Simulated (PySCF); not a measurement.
**NMR shielding calculation, with input and output: C6H6ClN**

System: C6H6ClN (2-chloro-6-methylpyridine).
Method: GIAO KT3/pcSseg-1 NMR shielding, non-relativistic, gas phase (PySCF 2.14.0).

The geometry comes from this level: GFN2-xTB, MD frame at 11743.5 fs, 450 K. Figures and captions count atoms from 1; the log counts them from 0 in places.

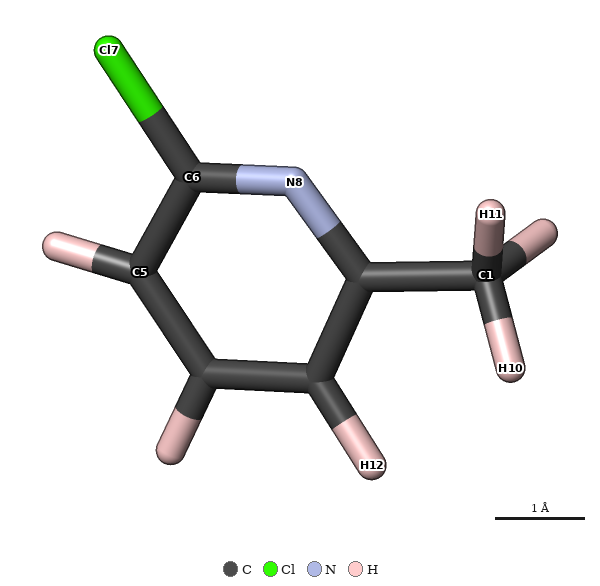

Figure 1. The structure (stick view, seen at a tilt; atoms are numbered from 1 in the order of the input).

### Input
```
{"job": {"kind": "nmr", "xc": "KT3", "basis": "pcSseg-1", "pop": false}, "charge": 0, "multiplicity": 1}
C      4.110775     0.046594    -1.881628
C      3.288926    -1.058814    -1.284274
C      3.765725    -2.377012    -1.233269
C      2.911704    -3.414154    -0.815426
C      1.661974    -3.098354    -0.314364
C      1.328278    -1.707225    -0.319554
Cl    -0.166792    -1.208682     0.408468
N      2.104773    -0.758436    -0.723249
H      3.767781     0.212929    -2.879556
H      5.136172    -0.315098    -1.876636
H      3.882958     1.026782    -1.367176
H      4.861878    -2.574225    -1.537514
H      3.295380    -4.367127    -0.701168
H      0.874004    -3.659270     0.069448
```

The first line tells a small driver script what to run in PySCF; the rest is the geometry in Å.

Hardware: 1 CPU thread, shared host.

Launched with:
```bash
OMP_NUM_THREADS=1 python <driver script> task.json out
```

### Output
```
coarse grid: 12928 points
cycle   1  E = -754.7978239551  dE =  1.103e+00  |g| = 5.336e-01  |ddm| = 3.735e+00
cycle   2  E = -754.7113886506  dE =  8.644e-02  |g| = 8.051e-01  |ddm| = 1.346e+00
cycle   3  E = -754.8606981079  dE = -1.493e-01  |g| = 1.859e-01  |ddm| = 8.573e-01
cycle   4  E = -754.8690597810  dE = -8.362e-03  |g| = 5.224e-02  |ddm| = 2.265e-01
cycle   5  E = -754.8696393914  dE = -5.796e-04  |g| = 2.679e-02  |ddm| = 7.609e-02
cycle   6  E = -754.8698341902  dE = -1.948e-04  |g| = 5.373e-03  |ddm| = 3.080e-02
cycle   7  E = -754.8698409094  dE = -6.719e-06  |g| = 2.059e-03  |ddm| = 6.532e-03
final grid: 122224 points
cycle   8  E = -754.8623486191  dE = -2.470e-04  |g| = 1.793e-02  |ddm| = 9.222e-02
cycle   9  E = -754.8622772958  dE =  7.132e-05  |g| = 2.156e-02  |ddm| = 4.022e-02
cycle  10  E = -754.8623841190  dE = -1.068e-04  |g| = 5.833e-03  |ddm| = 3.305e-02
cycle  11  E = -754.8623927603  dE = -8.641e-06  |g| = 2.294e-03  |ddm| = 8.153e-03
cycle  12  E = -754.8623942499  dE = -1.490e-06  |g| = 4.709e-04  |ddm| = 2.823e-03
cycle  13  E = -754.8623943032  dE = -5.328e-08  |g| = 1.318e-04  |ddm| = 6.205e-04
cycle  14  E = -754.8623943070  dE = -3.834e-09  |g| = 3.541e-05  |ddm| = 1.468e-04
cycle  15  E = -754.8623943073  dE = -2.638e-10  |g| = 1.388e-05  |ddm| = 4.384e-05
```

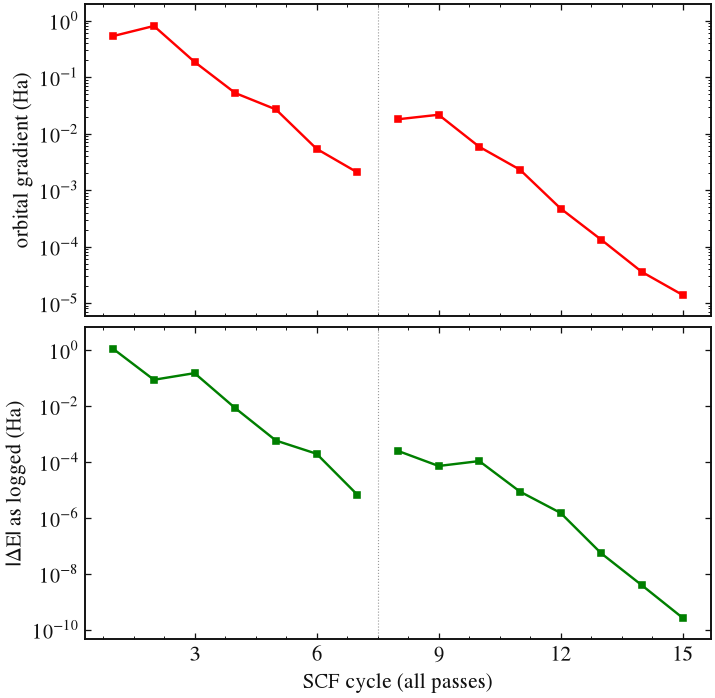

Figure 2. Convergence of the self-consistent field: orbital gradient and size of the energy change against the SCF cycle. The dotted line marks the change from a coarse to the final integration grid. The first 7 cycles use a coarse grid, the final grid takes over at cycle 8, and the field converges after 15 cycles in all.

```
converged SCF energy = -754.8623943073

GIAO shielding tensors (ppm)
atom      isotropic    diamagn.    paramagn.     s11        s22        s33       span
  0 C      154.967     248.556     -93.590    131.461    148.481    184.958     53.497
  1 C       28.968     254.317    -225.348    -56.171      8.268    134.808    190.979
  2 C       63.501     254.850    -191.349    -31.063     66.400    155.166    186.229
  3 C       59.292     248.149    -188.858    -33.157     36.652    174.379    207.536
  4 C       64.816     254.480    -189.664    -26.061     64.379    156.129    182.190
  5 C       28.651     250.179    -221.528    -56.688     62.602     80.039    136.727
  6 Cl     628.272    1153.904    -525.631    430.640    466.122    988.055    557.415
  7 N      -54.229     338.545    -392.775   -276.222   -114.293    227.827    504.049
  8 H       29.387      29.228       0.159     27.012     27.064     34.085      7.073
  9 H       29.107      26.402       2.705     24.601     29.270     33.450      8.849
 10 H       27.966      30.026      -2.060     24.132     27.008     32.758      8.626
 11 H       23.873      26.552      -2.679     20.690     23.843     27.087      6.397
 12 H       25.108      27.918      -2.811     22.230     25.459     27.634      5.405
 13 H       25.052      34.738      -9.686     21.382     23.541     30.233      8.850
```

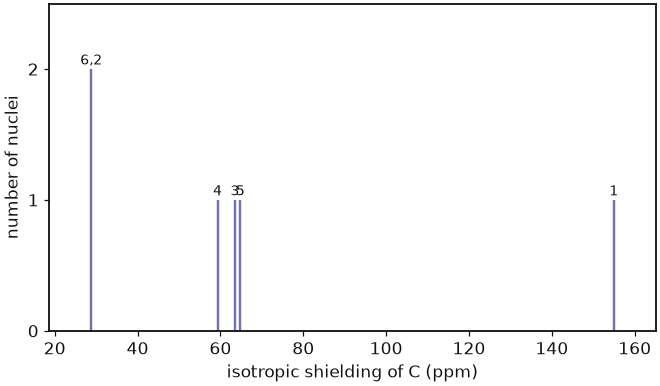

Figure 3. Isotropic shieldings of the carbon nuclei in this fixed geometry, labelled by atom number; shielding grows to the right, so chemical shift grows to the left. The least shielded is C6 (28.7 ppm), the most shielded C1 (155.0 ppm).

### Results in brief

```json
{"quantity": "outcome", "value": "converged"}
{"quantity": "total energy", "value": "−754.862394 hartree"}
{"quantity": "HOMO", "value": "−6.23 eV"}
{"quantity": "LUMO", "value": "−1.88 eV"}
{"quantity": "dipole moment", "value": "2.92 D"}
{"quantity": "isotropic shielding, C", "value": "28.7 to 155.0 ppm"}
{"quantity": "isotropic shielding, Cl", "value": "628.3 ppm"}
{"quantity": "isotropic shielding, N", "value": "−54.2 ppm"}
{"quantity": "isotropic shielding, H", "value": "23.9 to 29.4 ppm"}
{"quantity": "wall time", "value": "31 s"}
{"quantity": "peak memory", "value": "0.7 GiB"}
```

Hardware used: one thread of Arm Neoverse V1. The machine was shared with other jobs.
